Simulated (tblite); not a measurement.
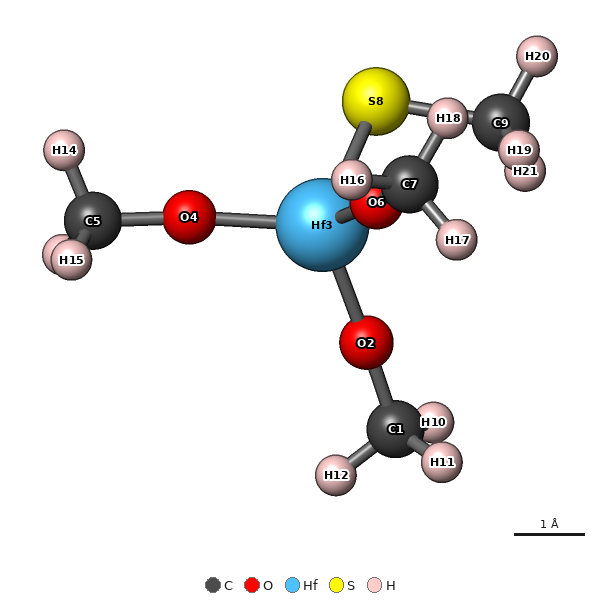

*The structure (ball-and-stick view, seen at a tilt; atoms are numbered from 1 in the order of the input). Sticks mark near contacts.*

Bond lengths as drawn: C–H 1.09 to 1.10 Å, C–O 1.39 Å, C–S 1.83 Å, Hf–O 1.91 to 1.92 Å and Hf–S 2.46 Å.

# Dissociation calculation, with input and output: C₄H₁₂HfO₃S

- system: C₄H₁₂HfO₃S
- method: GFN2-xTB, U-SCC, ALPB solvent benzaldehyde (tblite 0.8.0)

The geometry comes from this level: PBE0-D4/def2-TZVP.

### Input (run.py)
```python
"""GFN2-xTB bond snapping energies"""
import json
import numpy as np
from tblite.interface import Calculator
from tblite.interface import symbols_to_numbers

symbols = list(map(str, np.loadtxt("start.xyz", skiprows=2, usecols=0, dtype=str, ndmin=1)))
numbers = np.array(symbols_to_numbers(symbols))
positions = np.loadtxt("start.xyz", skiprows=2, usecols=(1, 2, 3), ndmin=2) / 0.52917721

def run(atoms, charge, uhf):
    calculator = Calculator("GFN2-xTB", numbers[atoms], positions[atoms], charge=charge, uhf=uhf)
    calculator.set("verbosity", 0)
    calculator.add("spin-polarization", 1.0)
    calculator.add("alpb-solvation", "benzaldehyde")
    return calculator.singlepoint()

result = run(list(range(len(numbers))), 0, 0)
a, b = [0, 1, 2, 3, 4, 5, 6, 7, 8, 9, 10, 11, 12, 13, 14, 15, 16, 18, 19, 20], [17]  # atoms on either side of the bond
channels = [[0, 1, 0, 1], [1, 0, -1, 0]]  # charge and unpaired electrons of a, then of b
print(f"whole molecule: E = {result.get('energy'):.8f} Eh")
print("fragment a:", " ".join(symbols[i] for i in a), "  fragment b:", " ".join(symbols[i] for i in b))
de = []
for qa, na, qb, nb in channels:
    ea, eb = run(a, qa, na).get("energy"), run(b, qb, nb).get("energy")
    de.append(float(ea + eb - result.get("energy")))
    print(f"a({qa:+d}, {na}) + b({qb:+d}, {nb}): E(a) = {ea:.6f}, E(b) = {eb:.6f} Eh, snapping energy {de[-1] * 627.5095:.3f} kcal/mol")
out = {k: np.asarray(result.get(k)).tolist() for k in ("energy", "gradient", "charges", "dipole", "orbital-energies", "orbital-occupations")}
out.update(symbols=symbols, positions=(positions * 0.529177210903).tolist(), snap=de)
json.dump(out, open("results.json", "w"))
```

### File start.xyz
```
21

C      1.201400    -1.119300    -2.635900
O      0.729900    -0.486700    -1.496800
Hf     0.019900     0.413000     0.042100
O     -0.709900     2.129600    -0.385500
C     -1.323700     3.303000    -0.801100
O     -1.250600    -0.737600     0.907000
C     -2.230800    -1.492900     1.530900
S      1.861100     0.829600     1.623100
C      2.342900    -0.914500     1.875300
H      2.287400    -1.252500    -2.580300
H      0.740700    -2.106800    -2.752200
H      0.976500    -0.529200    -3.531400
H     -0.712900     3.813700    -1.553000
H     -1.463800     3.981400     0.046800
H     -2.305800     3.094500    -1.239200
H     -3.198000    -0.978900     1.502300
H     -2.345000    -2.464900     1.038000
H     -1.970200    -1.669300     2.580400
H      1.499900    -1.600800     1.768900
H      2.726600    -1.015100     2.890500
H      3.124300    -1.196500     1.170300
```

Machine: 1 thread of Intel Xeon @ 2.50GHz (Skylake/Cascade Lake), 189 GiB of memory available, shared host.

Run as:
```bash
python run.py
```

### Output
```
whole molecule: E = -31.70256554 Eh
fragment a: C O Hf O C O C S C H H H H H H H H H H H   fragment b: H
a(+0, 1) + b(+0, 1): E(a) = -31.123813, E(b) = -0.428279 Eh, snapping energy 94.423 kcal/mol
a(+1, 0) + b(-1, 0): E(a) = -30.743972, E(b) = -0.754041 Eh, snapping energy 128.359 kcal/mol
```

### Summary

| quantity | value |
| --- | --- |
| outcome | converged |
| total energy | −31.702566 hartree |
| basis functions | 58 |
| largest force | 1.191 eV/Å |
| HOMO | −9.53 eV |
| LUMO | −6.62 eV |
| dipole moment | 3.55 D |
| wall time | 0.56 s |
| peak memory | 0.067 GiB |
